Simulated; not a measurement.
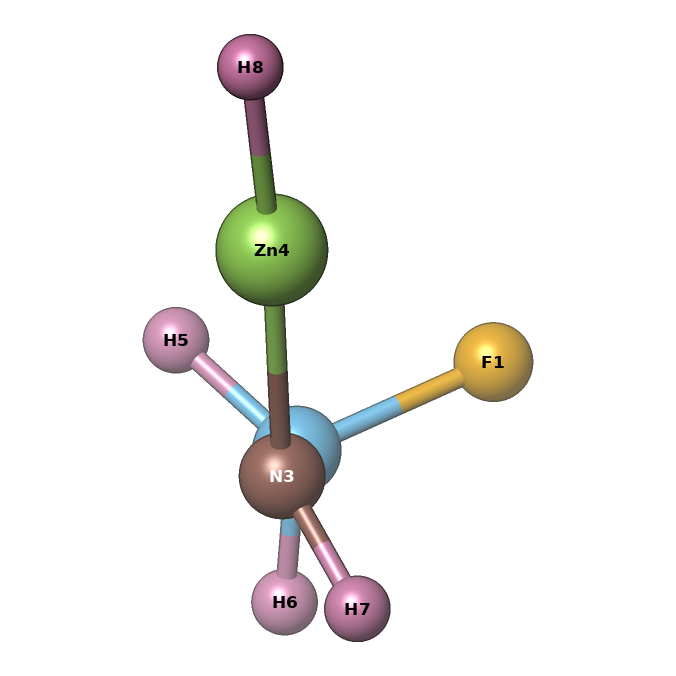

C2 lies behind N3. The molecule seen nearly along the N3–C2 bond, N3 in front. Depth is shown by fading: the farther an atom, the more it takes the colour of the background. Computed geometry: PBE0-D4/def2-TZVP optimisation. No frequency run is at hand to confirm it as a minimum.

Question: What is the torsion angle Zn4–N3–C2–F1? The sign is positive where the front bond must turn clockwise to cover the back bond.

Answer: 67°, synclinal (gauche).

Cost: the PBE0-D4/def2-TZVP relaxation behind this (8 atoms in its input) took 15 s (wall time) on 4 threads of Intel Xeon Platinum 8581C. The host was shared with other jobs. The program was a development build.
